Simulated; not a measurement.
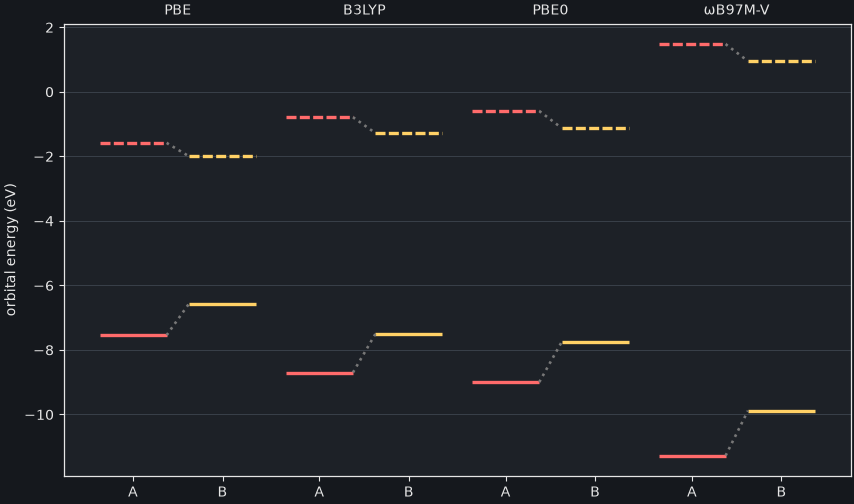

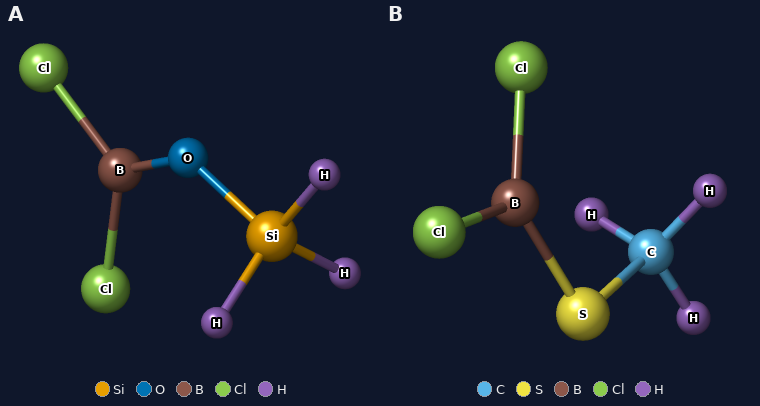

One change: A, BSiH₃OCl₂ (SMILES [SiH3]OB(Cl)Cl), becomes B, CH₃BCl₂S (SMILES CSB(Cl)Cl). SiH₃O (bound through O) on B is replaced by CH₃S (bound through S). HOMO (solid) and LUMO (dashed) computed in def2-TZVPP at PBE0-D4/def2-TZVP geometries, both minima by their frequencies, gas phase. Empty levels above zero depend strongly on the basis.

What does the change do to HOMO and LUMO?

Answer. PBE: the HOMO rises by 0.98 eV, the LUMO falls by 0.42 eV, and the separation goes from 5.96 to 4.57 eV. B3LYP: the HOMO rises by 1.19 eV, the LUMO falls by 0.49 eV, and the separation goes from 7.91 to 6.23 eV. PBE0: the HOMO rises by 1.24 eV, the LUMO falls by 0.53 eV, and the separation goes from 8.40 to 6.63 eV. ωB97M-V: the HOMO rises by 1.39 eV, the LUMO falls by 0.53 eV, and the separation goes from 12.75 to 10.83 eV.

Do the functionals agree on the effect?

Answer. They agree on the direction for both levels; the HOMO shift lies between 0.98 and 1.39 eV and the LUMO shift between −0.53 and −0.42 eV, while the separations themselves differ by up to 6.8 eV between functionals.

Known limits of this run: one conformer of each flexible molecule.
